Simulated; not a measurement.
# LaSb: what a guessed cell relaxes into, part 3 of 3

Aim: relax a trial structure of LaSb and see where it ends.

DFT PBE, scalar-relativistic, plane waves, PAW. The steps go on from the part before.

### Step 4. Full relaxation

The end of the coarse run is made exact in the group found at a tolerance of 0.06 Å and reduced to its primitive cell, now 2 atoms.

The input, input.yaml:

```yaml
crystal:
  lattice:
    - [4.131154423, 0.0, 0.0]
    - [0.0, 4.131154423, 0.0]
    - [0.0, 0.0, 3.5766481201]
  atoms:
    - { symbol: La, position: [0.5, 0.5, 0.0] }
    - { symbol: Sb, position: [0.0, 0.0, 0.5] }
basis:
  ecutwfc: 420
kpoints:
  mp_grid: { grid: [14, 14, 16] }
hamiltonian:
  xc: pbe
scf:
  occupations: { method: gaussian, width: 0.1 }
output:
  forces: true
  stress: true
  eigenvalues: true
  write_density: true
  write_potential: true
  elf: true
  volumetric_format: npy
relax:
  adjacent_minimum: "off"
  f_tol: 0.01
  max_steps: 80
  cell: { stress_tol: 0.05 }
```

On the command line:

```bash
dft run input.yaml --threads 1 --pin off --max-ram 2560MiB --backend cpu --events-out ev --progress --plain --runs-dir out
```

What it wrote, cut to the lines that bear on the results:

```text
Warning: RAYON_NUM_THREADS=1 ignored (pool sized by the plan → 1); use --threads N
[...]
Pseudopotentials: kind: paw
Pseudopotential: La, paw, valence charge 11, recommended cutoff 420 eV (normal), La.paw
Pseudopotential: Sb, paw, valence charge 15, recommended cutoff 420 eV (normal), Sb.paw
Functional definition: PBE
[...]
Crystal: 2 atoms, lattice volume = 61.041 Å³
[...]
--- Relaxed structure (4 steps of the walk, 4 accepted, 1 SCFs on fresh bases) ---
  F+E_penalty+E_count = -12736.68427159 eV   max|allowed force component| = 2.761e-30 eV/Å   (the final SCF, on the basis selected at the relaxed cell)
  cell:  # Å, volume = 60.8176 Å³
    - [4.186114848357086, 1.0103586438617833e-34, 0.0]
    - [1.0103586438617833e-34, 4.186114848357086, 0.0]
    - [0.0, 0.0, 3.470619661631653]
  atoms:
    - { symbol: La, position: [0.5, 0.5, 0.0] }
    - { symbol: Sb, position: [5.80469338625221e-36, -3.6137061767354444e-37, 0.49999999999999994] }
```

Run time: 3.6 min. Hardware: 1 thread of Arm Neoverse N1, shared host; peak memory 0.59 GiB.

Relaxation path:

```
step  E - E(step 1) (eV/cell)  largest force component (eV/Å)  pressure (GPa)  volume (Å³)
   1                   0.0000                          0.0000            0.05        61.04
   2                  -0.0145                          0.0000           -0.27        61.14
   3                  -0.0154                          0.0000            0.23        60.54
   4                  -0.0159                          0.0000           -0.01        60.82
   5                  -0.0159                          0.0000           -0.01        60.82
```

Step 1 is the start. Step 5 repeats the geometry before it on a plane-wave basis chosen anew for that cell, so its energy need not be comparable with the rows above.

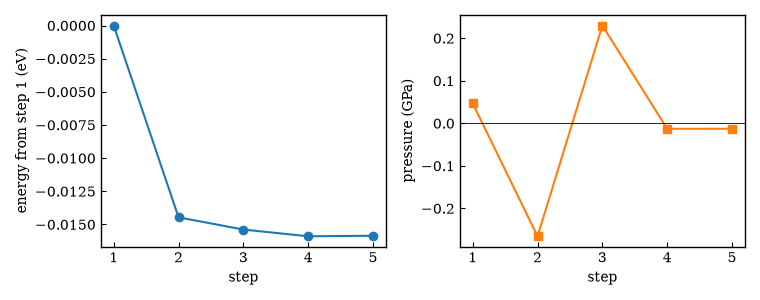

Energy and pressure along the relaxation.

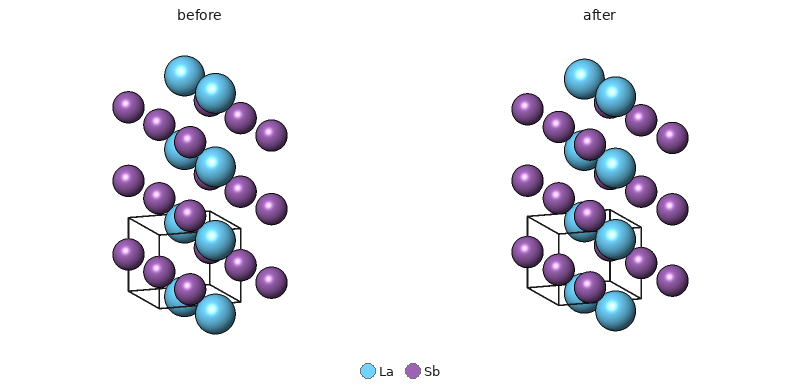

The structure before (left) and after (right) the relaxation, drawn at the same scale.

|  | before | after | change |
| --- | --- | --- | --- |
| a (Å) | 4.131 | 4.186 | +1.3 % |
| b (Å) | 4.131 | 4.186 | +1.3 % |
| c (Å) | 3.577 | 3.471 | -3.0 % |
| volume (Å³/atom) | 30.52 | 30.41 | -0.4 % |
| shortest distance (Å) | 3.425 | 3.431 | +0.2 % |
| space group (0.01 Å) | P4/mmm | P4/mmm | same |

The run keeps the 16 symmetry operations of the start, so it could not have lowered the symmetry.

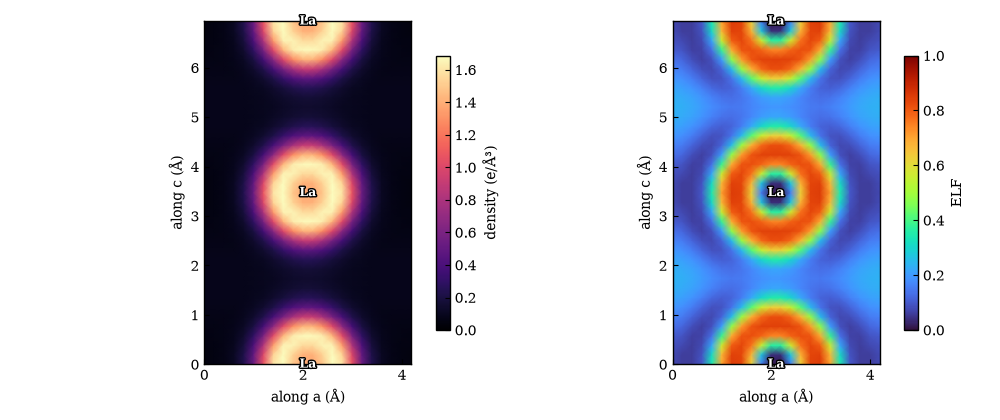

Density (left) and ELF (right) in a lattice plane of the grid's cell (edges 4.19 and 3.47 Å, at 0.500 of the third edge), which holds La. Only atoms in the plane are labelled. Both are smooth fields of the valence electrons: close to the nuclei they are not physical.

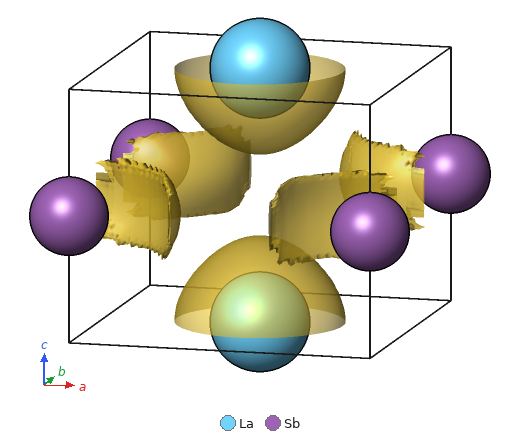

Surface of ELF = 0.62, drawn in one cell.

The highest ELF values outside the cores: 0.68 beside Sb, off the lines to its neighbours, 1.4 Å from Sb.

### Step 5. Variant: starting moments, dispersion d4, spin_polarized true

The input, input.yaml:

```yaml
crystal:
  lattice:
    - [4.1861148484, 0.0, 0.0]
    - [0.0, 4.1861148484, 0.0]
    - [0.0, 0.0, 3.4706196616]
  atoms:
    - { symbol: La, position: [0.5, 0.5, 0.0], spin: 1.0 }
    - { symbol: Sb, position: [0.0, 0.0, 0.5], spin: 1.0 }
basis:
  ecutwfc: 420
kpoints:
  mp_grid: { grid: [14, 14, 16] }
hamiltonian:
  xc: pbe
  dispersion: d4
scf:
  occupations: { method: gaussian, width: 0.1 }
output:
  forces: true
  eigenvalues: true
  stress: true
magnetization:
  spin_polarized: true
```

On the command line:

```bash
dft run input.yaml --threads 1 --pin off --max-ram 2560MiB --backend cpu --events-out ev --progress --plain --runs-dir out
```

What it wrote, cut to the lines that bear on the results:

```text
Warning: RAYON_NUM_THREADS=1 ignored (pool sized by the plan → 1); use --threads N
[...]
[... 4 set-up lines as earlier in the session ...]
[...]
Crystal: 2 atoms, lattice volume = 60.818 Å³
Basis set: ecut = 420 eV, 1163 PW (Γ), exchange–correlation on 60×60×48 points (8 copies of the dense FFT grid, shifted against one another)
[...]
WARN: the starting moments were not kept: the SCF closed with an absolute magnetisation of 4.4e-6 μB, where they sum to 2 μB in size (2 sites). That is at most 0.1 of that sum. Measured as dr2_m measures the in/out step, that magnetisation stands 2.4e-12 eV from none, at or under the [...]
Fermi energy:    11.975205 eV
[...]
--- Forces (eV/Å), atoms counted from 1 ---
  atom   1  La     0.00000000    -0.00000000     0.00000000
  atom   2  Sb    -0.00000000     0.00000000     0.00000000
[...]
--- Stress (GPa, compression-positive) ---
       -2.279818       0.000000       0.000000
        0.000000      -2.279818       0.000000
        0.000000       0.000000      -2.291392
  P = ⅓ Tr σ = -2.2837 GPa (-22.837 kbar)
--- Band table (eV; the first three rows and the last of 648) ---
  k-point 0 ↑: bands = ["-21.0346", "-16.5564", "-16.5107", "-16.5107", "-16.4433", "-16.4331", "-4.6764", "-4.6764", "-4.0423", "1.7672", "10.9504", "11.0999", "11.3456", "11.3456", "13.3091", "13.5351", "13.5351", "13.7946"]
[...]
```

It took 2 min on 1 thread of Arm Neoverse N1, shared host; peak memory 0.78 GiB.

| run | ending | energy change | pressure (GPa) | gap (eV) | force (eV/Å) | cycles | time |
| --- | --- | --- | --- | --- | --- | --- | --- |
| step 4 | converged | 0 | 0.0 | 0.00 | 0.00 | - | 3.6 min |
| variant | converged | -439.1 meV/atom (dispersion and other settings together) | -2.3 | 0.00 | 0.00 | 12 | 2 min |

Changing the spin polarisation and dispersion term moves the energy by -439.1 meV/atom, and the pressure goes from 0.0 to -2.3 GPa. The moments died out, so spin adds nothing to this shift.

### Step 6. Results

The summary covers parts 1 to 3. Changes of volume or cell count from the first structure of part 1.

| quantity | value |
| --- | --- |
| symmetry at the end (tolerance 0.05 Å) | space group P4/mmm (No. 123) |
| conventional cell | a = 4.186 Å, b = 4.186 Å, c = 3.471 Å, α = 90.00°, β = 90.00°, γ = 90.00° |
| volume | 30.41 Å³/atom |
| energy over the elements | -1.05 eV/atom |
| gap on the mesh | none (metal) |

The symmetry goes from space group Pmma (No. 51) to space group P4/mmm (No. 123), and the volume per atom grows by 20.3 % from the first guess. It lies below the elements, which doesn't yet make it stable: competing phases were not computed in this session. No finished test with a distortion of lower symmetry is shown, so the end may be a saddle point. Spin-orbit coupling is left out for La, Sb.
